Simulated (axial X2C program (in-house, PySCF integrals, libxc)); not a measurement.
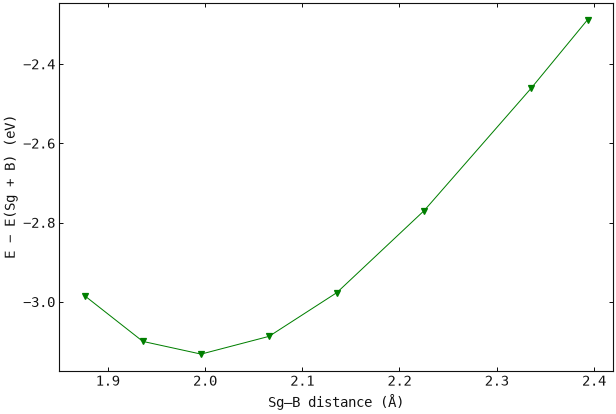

Energy at 8 bond lengths, for one set of occupations held fixed; the line joins the points. A polynomial of degree 6 through 8 points gives rₑ = 1.993 Å, ωₑ = 691.0 cm⁻¹, ωₑxₑ = 3.8 cm⁻¹ and Bₑ = 0.4014 cm⁻¹. The minimum lies 3.13 eV below Sg + B, each computed as one determinant at the same level.

## Relativistic diatomic calculation, with input and output: SgB

System: SgB, single determinant with Ω = 1/2.
Method: PBE0, two-component X2C with atomic mean-field Coulomb and Gaunt terms, Sg dyall-cv3z, B dyall-v3z (cores contracted) (axial X2C program (in-house, PySCF integrals, libxc)).

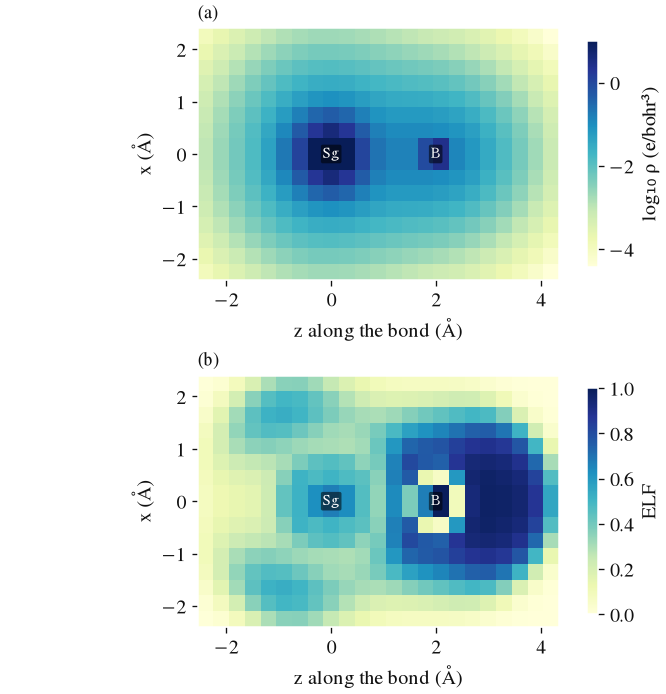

(a) electron density on a logarithmic scale; (b) electron localisation function, in a plane that holds the axis, at 2.00 Å, on points 0.3 Å apart (one half computed, the other mirrored); the structure near the nuclei is finer than these points.

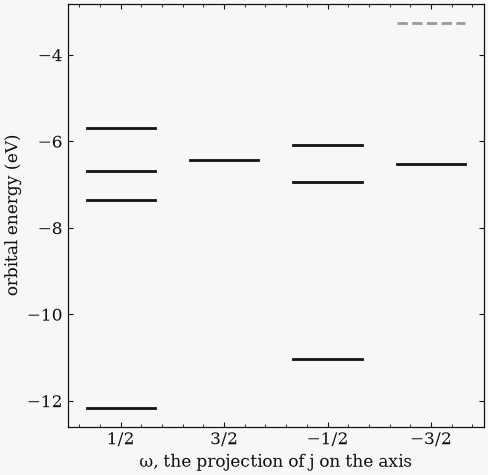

Orbital energies near the frontier at 2.00 Å, filled (solid) and empty (dashed). The highest filled spinor (1/2; 60 % Sg d, 31 % B p) lies at −5.70 eV, the lowest empty one (−3/2; 64 % Sg d, 32 % B p) at −3.26 eV.

These pictures come from the run below.

The input:
```
{"zs": [106, 5], "q": 0, "bas": ["dyall-cv3z", "dyall-v3z"], "levels": ["PBE0", "HF", "TPSS"], "cc": true, "r0": 2.28, "thr": -1.0, "nmax": 90, "npts": 10, "nst": 2, "ntry": 6}
```

The line is the task of a batch: nuclear charges, charge, bases, the levels to run, a first guess of the distance and further settings. This report covers PBE0 with spin-orbit coupling. The log is that of the reference distance 1.996 Å, started from orbitals converged before.

Launched within a batch (the task file carries these settings):
```bash
python <driver script> task.json out
```

Output:
```
two-component X2C + atomic mean field  PBE0
basis functions 264  fitting functions 1206  grid points 5078
iter        total energy     max residual
   1     -40691.554977149     1.29e-05
   2     -40691.554977162     1.18e-05
   3     -40691.554977167     1.32e-05
   4     -40691.554977171     1.47e-05
   5     -40691.554977176     6.44e-06
   6     -40691.554977179     3.61e-06
   7     -40691.554977179     1.44e-06
converged
one-electron -55113.94483588  Coulomb 14979.84441842  exact exchange -158.53982212  xc functional -488.45604210  nuclear repulsion 140.51298687  atomic mean-field constant -50.97168236
```

The points of the curve:

```
R (Å)    E (hartree)  dipole (D; origin at the first atom, positive when the second is positive)  highest filled (eV)  lowest empty (eV)
1.876  −40691.549557                                                                       −2.38                −5.88              −3.34
1.936  −40691.553799                                                                       −2.33                −5.79              −3.31
1.996  −40691.554977                                                                       −2.31                −5.70              −3.26
2.066  −40691.553331                                                                       −2.31                −5.59              −3.20
2.136  −40691.549270                                                                       −2.32                −5.48              −3.14
2.225  −40691.541660                                                                       −2.32                −5.34              −3.06
2.335  −40691.530334                                                                       −2.29                −5.19              −2.98
2.393  −40691.523971                                                                       −2.26                −5.12              −2.94
```

Key numbers:

```
                 quantity                      value
                  outcome                  converged
           bond length rₑ                    1.993 Å
                       ωₑ                 691.0 cm⁻¹
    energy at the minimum       −40691.55498 hartree
depth below the fragments                    3.13 eV
                 hardware  1 CPU thread, shared host
                wall time                       18 s
```

Remarks:

Caveats: 8 of the 10 points asked for were kept.
